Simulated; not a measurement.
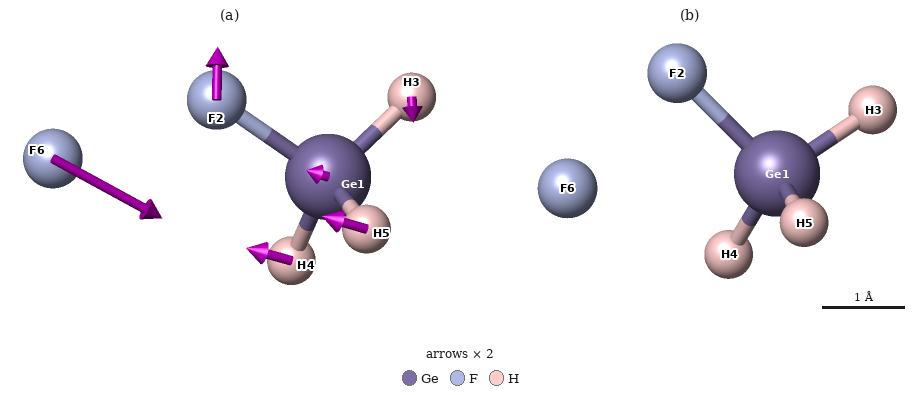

The structure of GeH3F2 (multiplicity 2) before (left) and after (right) a relaxation, at one scale. The purple arrows give the displacements, 2 times their true length.

Style: ball-and-stick. Shown at a tilt.

The run was meant to prepare an end point of a later path (reaction) calculation, from a guessed geometry; whether the relaxed structure still is that end point isn't judged here.

The calculation used UKS PBE0/def2-SVP.

The input:
```yaml
crystal:
  periodic: [false, false, false]
  atoms:
    - { symbol: Ge, position_ang: [0.077972, 0.0, -0.036373] }
    - { symbol: F, position_ang: [0.675405, 0.0, 1.570843] }
    - { symbol: H, position_ang: [1.323495, 0.0, -0.93529] }
    - { symbol: H, position_ang: [-0.756252, 1.278305, -0.198873] }
    - { symbol: H, position_ang: [-0.756252, -1.278305, -0.198873] }
    - { symbol: F, position_ang: [-0.562767, 0.0, 3.549967] }
magnetization:
  spin_polarized: true
  initial_magnetization: 1
basis:
  gaussian: { orbitals: def2-SVP }
hamiltonian:
  xc: pbe0
relax:
  f_tol: 0.03
  max_steps: 50
output:
  orbitals: {}
```

Command:
```bash
dft run input.yaml --threads 2 --pin off --max-ram 3072MiB --backend cpu --events-out ev --progress --plain --runs-dir out
```

**What changed between the two?**

After 7 geometry steps the energy has fallen by 2.29 kcal/mol. The largest force component goes from 1.1 to 0.016 eV/Å. The atom that moves furthest after the best rigid fit is F6 (0.80 Å). By element the largest moves are F 0.80 Å, H 0.31 Å, Ge 0.15 Å. Near-neighbour distances that change, for instance: Ge1–F2 1.715 → 1.769 Å, Ge1–H4 1.535 → 1.530 Å. The run took 24 s on 2 threads of Intel(R) Xeon(R) Platinum 8488C (Sapphire Rapids), on a shared host, peak memory 0.25 GiB.

Limits of the set-up: the start holds two separate molecules, 2.3 Å apart at their closest, whose relative position is a soft coordinate and is computed without a dispersion correction.
